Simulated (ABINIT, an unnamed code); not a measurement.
## CdF2 (Fm-3m): G0W0 with ABINIT, start to end

Aim: the G0W0 gap of CdF2 (Fm-3m) on PBE, step by step.

Program: ABINIT 10.8.3. Level of theory: PBE and many-body steps on it, plane waves. Results are calculated unless marked as measured.

### Step 1. The starting structure

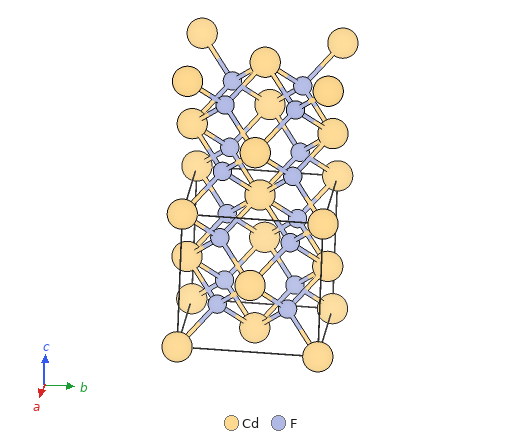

Start, viewed slightly off an axis; cadmium orange, fluorine light blue. 1×1×2 cells are drawn. This picture shows the conventional cell, with its axes. Some periodic images of atoms are drawn too.

The cell and positions come from the Crystallography Open Database and are kept as given unless a step says otherwise.

### Step 2. Ground state

This step: ABINIT 10.8.3; DFT, PBE, plane waves, norm-conserving pseudopotentials.

The ground-state density comes first.

run.abi reads:

```
acell 3*1.0 Angstrom
rprim 
  0.000000000000 2.694000000000 2.694000000000
  2.694000000000 -0.000000000000 2.694000000000
  2.694000000000 2.694000000000 -0.000000000000
ntypat 2
znucl 48 9
natom 3
typat 1 2 2
xred 
  0.000000000000 0.000000000000 0.000000000000
  0.250000000000 0.250000000000 0.250000000000
  0.750000000000 0.750000000000 0.750000000000
pp_dirpath "pseudos"
pseudos "Cd.upf, F.upf"
ecut 47
ngkpt 6 6 6
nshiftk 1
shiftk 0 0 0
kptopt 1
chksymbreak 0
nband 22
occopt 1
tolvrs 1e-10
nstep 60
prtwf 0
optforces 0
optstress 0
indata_prefix "in"
outdata_prefix "out"
tmpdata_prefix "tmp"
```

Launch:

```
$ OMP_NUM_THREADS=1 mpirun -n 4 abinit run.abi > log
```

Numbers of over 12 decimals in the logs are rounded to 6 here.

The log of the run:

```text
.Version 10.8.3 of ABINIT. v10.8.2 released Aug 2026.

 Symmetries : space group Fm -3 m (#225); Bravais cF (face-center cubic)
================================================================================
 Values of the parameters that define the memory need of the present run
     intxc =       0    ionmov =       0      iscf =       7    lmnmax =       6
     lnmax =       6     mgfft =      48  mpssoang =       3    mqgrid =    3001
     natom =       3  nloc_mem =       1    nspden =       1   nspinor =       1
    nsppol =       1      nsym =      48    n1xccc =    2501    ntypat =       2
    occopt =       1   xclevel =       2
-    mband =          22        mffmem =           1         mkmem =           4
       mpw =        4087          nfft =      110592          nkpt =          16
================================================================================
  Rough estimation (10% accuracy) of disk space for files :
================================================================================

--------------------------------------------------------------------------------
------------- Echo of variables that govern the present computation ------------
--------------------------------------------------------------------------------
 -outvars: echo values of preprocessed input variables --------
            acell      1.8897261259E+00  1.8897261259E+00  1.8897261259E+00 Bohr

      chksymbreak           0
             ecut      4.70000000E+01 Hartree
-          fftalg         312

              ixc     -101130
              kpt      0.00000000E+00  0.00000000E+00  0.00000000E+00
                       1.66666667E-01  0.00000000E+00  0.00000000E+00
                       3.33333333E-01  0.00000000E+00  0.00000000E+00
                       5.00000000E-01  0.00000000E+00  0.00000000E+00
                       1.66666667E-01  1.66666667E-01  0.00000000E+00
                       3.33333333E-01  1.66666667E-01  0.00000000E+00
                       5.00000000E-01  1.66666667E-01  0.00000000E+00
                      -3.33333333E-01  1.66666667E-01  0.00000000E+00
                      -1.66666667E-01  1.66666667E-01  0.00000000E+00
   [... 5 further rows ...]
                      -3.33333333E-01  3.33333333E-01  1.66666667E-01
                      -3.33333333E-01  5.00000000E-01  1.66666667E-01
         kptrlatt        6    0    0      0    6    0      0    0    6
          kptrlen      4.31979072E+01
P           mkmem           4
            natom           3
            nband          22
            ngfft          48      48      48
             nkpt          16
            nstep          60
             nsym          48
           ntypat           2
              occ      2.000000  2.000000  2.000000  2.000000  2.000000  2.000000
                       2.000000  2.000000  2.000000  2.000000  2.000000  2.000000
                       2.000000  2.000000  2.000000  2.000000  2.000000  0.000000
                       0.000000  0.000000  0.000000  0.000000
        optforces           0
        optstress           0
            prtwf           0
            rprim      0.0000000000E+00  2.6940000000E+00  2.6940000000E+00
[...]
spgroup         225

           tolvrs      1.00000000E-10

             xred      0.0000000000E+00  0.0000000000E+00  0.0000000000E+00
[...]
znucl       48.00000    9.00000

================================================================================

 chkinp: Checking input parameters for consistency.

================================================================================
== DATASET  1 ==================================================================
-   mpi_nproc: 4, omp_nthreads: 1 (-1 if OMP is not activated)

--- !DatasetInfo
iteration_state: {dtset: 1, }
dimensions: {natom: 3, nkpt: 16, mband: 22, nsppol: 1, nspinor: 1, nspden: 1, mpw: 4087, }
cutoff_energies: {ecut:  47.0, pawecutdg:  -1.0, }
electrons: {nelect:   3.40000000E+01, charge:   0.00000000E+00, occopt:   1.00000000E+00, tsmear:   1.00000000E-02, }

 Real(R)+Recip(G) space primitive vectors, cartesian coordinates (Bohr,Bohr^-1):
 R(1)=  0.0000000  5.0909222  5.0909222  G(1)= -0.0982140  0.0982140  0.0982140
 R(2)=  5.0909222  0.0000000  5.0909222  G(2)=  0.0982140 -0.0982140  0.0982140
 R(3)=  5.0909222  5.0909222  0.0000000  G(3)=  0.0982140  0.0982140 -0.0982140
 Unit cell volume ucvol=  2.6388784E+02 bohr^3
 Angles (23,13,12)=  6.00000000E+01  6.00000000E+01  6.00000000E+01 degrees

 getcut: wavevector=  0.0000  0.0000  0.0000  ngfft=  48  48  48
         ecut(hartree)=     47.000   => boxcut(ratio)=   2.16031

--- Pseudopotential description ------------------------------------------------
- Cd Generated using ONCVPSP code by D. R. Hamann
- 48.00000  20.00000  171031                  znucl, zion, pspdat
12 -101130 2 -1 1368                          pspcod,pspxc,lmax,lloc,mmax
     nproj     2     2     2
  pspatm : epsatm=   23.16453630
         --- l  ekb(1:nproj) -->
[...]
pspatm: atomic psp has been read  and splines computed

- F Generated using ONCVPSP code by D. R. Hamann
-  9.00000   7.00000  171031                  znucl, zion, pspdat
12 -101130 2 -1 832                           pspcod,pspxc,lmax,lloc,mmax
     nproj     2     2     1
  pspatm : epsatm=    4.87625608
         --- l  ekb(1:nproj) -->
[...]
2   -2.441503
 pspatm: atomic psp has been read  and splines computed

   1.11917965E+03                                ecore*ucvol(ha*bohr**3)
--------------------------------------------------------------------------------

_setup2: Arith. and geom. avg. npw (full set) are    4061.921    4061.898

================================================================================

--- !BeginCycle
iteration_state: {dtset: 1, }
solver: {iscf: 7, nstep: 60, nline: 4, wfoptalg: 0, }
tolerances: {tolvrs: 1.00E-10, }

     iter   Etot(hartree)      deltaE(h)  residm     vres2
 ETOT  1  -223.63176735040    -2.236E+02 2.725E+00 1.413E+03
 ETOT  2  -224.50298913281    -8.712E-01 8.319E-02 1.678E+03
 ETOT  3  -224.70679396403    -2.038E-01 3.108E-03 4.979E+01
 ETOT  4  -224.71139101455    -4.597E-03 5.150E-04 1.998E+01
 ETOT  5  -224.71229993558    -9.089E-04 1.976E-04 4.881E+00
 ETOT  6  -224.71308530076    -7.854E-04 9.652E-05 3.119E-02
 ETOT  7  -224.71308873447    -3.434E-06 2.095E-04 9.655E-04
 ETOT  8  -224.71308867841     5.606E-08 9.632E-05 7.982E-04
 ETOT  9  -224.71308878466    -1.062E-07 1.016E-04 4.573E-07
 ETOT 10  -224.71308878472    -5.807E-11 9.904E-05 1.592E-08
 ETOT 11  -224.71308878473    -1.495E-11 2.072E-04 9.240E-11

 At SCF step   11       vres2   =  9.24E-11 < tolvrs=  1.00E-10 =>converged.

--- !ResultsGS
iteration_state: {dtset: 1, }
comment   : Summary of ground state results
lattice_vectors:
- [  0.0000000,   5.0909222,   5.0909222, ]
- [  5.0909222,  -0.0000000,   5.0909222, ]
- [  5.0909222,   5.0909222,  -0.0000000, ]
lattice_lengths: [   7.19965,    7.19965,    7.19965, ]
lattice_angles: [ 60.000,  60.000,  60.000, ] # degrees, (23, 13, 12)
lattice_volume:   2.6388784E+02
convergence: {deltae: -1.495E-11, res2:  9.240E-11, residm:  2.072E-04, diffor:  0.000E+00, }
etotal    :  -2.24713089E+02
entropy   :   0.00000000E+00
fermie    :   1.14494563E-01
cartesian_stress_tensor: null
pressure_GPa: null
xred      :
- [  0.0000E+00,   0.0000E+00,   0.0000E+00, Cd]
- [  2.5000E-01,   2.5000E-01,   2.5000E-01,  F]
- [  7.5000E-01,   7.5000E-01,   7.5000E-01,  F]
cartesian_forces: null
force_length_stats: {min: null, max: null, mean: null, }

 Integrated electronic density in atomic spheres:
 ------------------------------------------------
 Atom  Sphere_radius  Integrated_density
[...]
2        2.00000          7.04110802
    3        2.00000          7.04110802
================================================================================

 ----iterations are completed or convergence reached----

 Mean square residual over all n,k,spin=   79.257E-08; max=  20.720E-05
 reduced coordinates (array xred) for    3 atoms
       0.000000000000      0.000000000000      0.000000000000
       0.250000000000      0.250000000000      0.250000000000
       0.750000000000      0.750000000000      0.750000000000
 rms dE/dt=  0.0000E+00; max dE/dt=  0.0000E+00; dE/dt below (all hartree)
    1       0.000000000000      0.000000000000      0.000000000000
    2       0.000000000000      0.000000000000      0.000000000000
    3       0.000000000000      0.000000000000      0.000000000000

 cartesian coordinates (angstrom) at end:
    1      0.000000     0.000000     0.000000
    2      1.347000     1.347000     1.347000
    3      4.041000     4.041000     4.041000
 length scales=  1.889726125908  1.889726125908  1.889726125908 bohr
              =  1.000000000000  1.000000000000  1.000000000000 angstroms
 prteigrs : about to open file out_EIG
 Fermi (or HOMO) energy (hartree) =   0.11449   Average Vxc (hartree)=  -0.39118
 Eigenvalues (hartree) for nkpt=  16  k points:
 kpt#   1, nband= 22, wtk=  0.00463, kpt=  0.0000  0.0000  0.0000 (reduced coord)
  -3.50241   -2.07272   -2.07272   -2.07272   -0.64666   -0.60621   -0.09030   -0.09030
  -0.09030   -0.04620   -0.04620    0.07948    0.07948    0.07948    0.09700    0.09700
   0.09700    0.23002    0.58342    0.58342    0.58342    0.76535
 prteigrs : prtvol=0 or 1, do not print more k-points.

--- !EnergyTerms
iteration_state     : {dtset: 1, }
comment             : Components of total free energy in Hartree
kinetic             :  9.42038521653273E+01
hartree             :  6.59542414521142E+01
xc                  : -3.53695288897918E+01
Ewald energy        : -1.39421659606732E+02
psp_core            :  4.24111874353286E+00
local_psp           : -2.13304577453735E+02
non_local_psp       : -1.01653519544733E+00
total_energy        : -2.24713088784732E+02
total_energy_eV     : -6.11475465344877E+03
band_energy         : -2.17913730643475E+01

== END DATASET(S) ==============================================================
================================================================================

 -outvars: echo values of variables after computation  --------
           etotal     -2.2471308878E+02
            nband          22
             nkpt          16
          spgroup         225
 [... the other variables as echoed above ...]

 Calculation completed.
```

The job ended after 13 s (4 MPI ranks of Arm Neoverse V2, shared host; peak memory 0.37 GiB; 51 s of CPU time).

Numbers from this step:

- total energy: -6114.7547 eV
- gap: 3.144 eV
- k of the valence top: -0.3333, 0.5, 0.1667
- k of the conduction bottom: 0, 0, 0
- least direct gap: 3.620 eV

The gap is indirect, with the least direct gap 0.48 eV higher.

[end of part 1 of 3]

[Paths, hosts, dates, memory and timing lines, banners, echoed tables and standing remarks are left out of the program output.]

[Logs are printed without paths, hosts, clocks, repeated set-up lines and the standing remarks that a program may print on its own settings, such as how far it seeks lower states.]

[Runs of the session that timed out or met a known fault of the program may be left out.]

[Hosts, paths, dates, database ids (printed as entryN), source tags and the programs' standing remarks are cut or masked in the printed files.]

[G0W0 gaps are taken among the corrected bands and points alone; a level outside them can change the order at an edge.]

[Where the unnamed code stands beside ABINIT at settings called matched, ABINIT's density can come from a denser mesh and the files from another edition; pairs whose starting gaps differed by over 0.03 eV were left out, so agreement reads better than it is.]
